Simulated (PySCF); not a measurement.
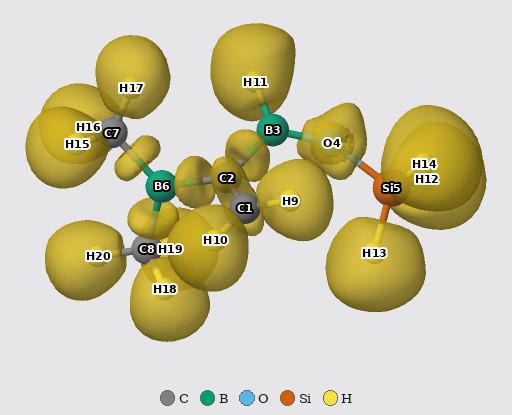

*C4H12B2OSi. Isosurface of the electron localisation function at 0.8 (yellow), seen across its widest extent. Core shells and regions of very low density are left out.*

Geometry: GFN2-xTB.

All numbers below come from PBE0/pcSseg-1, SCF density, gas phase, non-relativistic in PySCF.

```xyz
20

C     0.4067    0.8282    1.4156
C    -0.0801    0.4538    0.2296
B     0.7955    0.7173   -1.0590
O     2.0989    0.5060   -1.0506
Si    3.4692    0.0445   -0.3351
B    -1.4667   -0.2245    0.0343
C    -2.6428    0.5437   -0.6854
C    -1.6745   -1.7090    0.5343
H     1.3670    1.3161    1.5135
H    -0.1516    0.7169    2.3340
H     0.3118    1.1099   -2.0613
H     4.1725   -0.6942   -1.3839
H     3.2406   -0.8044    0.8374
H     4.1369    1.2912    0.0392
H    -3.3632    0.8754    0.0627
H    -3.1946   -0.0988   -1.3691
H    -2.3192    1.4264   -1.2302
H    -1.1977   -1.8902    1.4957
H    -1.1962   -2.3898   -0.1706
H    -2.7178   -2.0078    0.6072
```

**Where are the electrons localised?**

At this value the surface marks out four regions between bonded B–C atoms (shared pairs), one region between bonded C–C atoms (shared pairs), twelve regions around hydrogen nuclei and one region on O in which the atom's valence shell and bonds are merged.

Values along some short contacts:
B–O (1.32 Å): the ELF peaks at about 0.90 between the atoms, as expected for a short, strongly polar bond. C–C (1.34 Å): the ELF peaks at about 0.90 between the atoms: a multiple bond.

The PBE0/pcSseg-1 NMR shielding run behind this (20 atoms in its input) needed 84 s (wall time) on one thread of Arm Neoverse N1, with a peak memory of 0.91 GiB. The host was shared with other jobs.
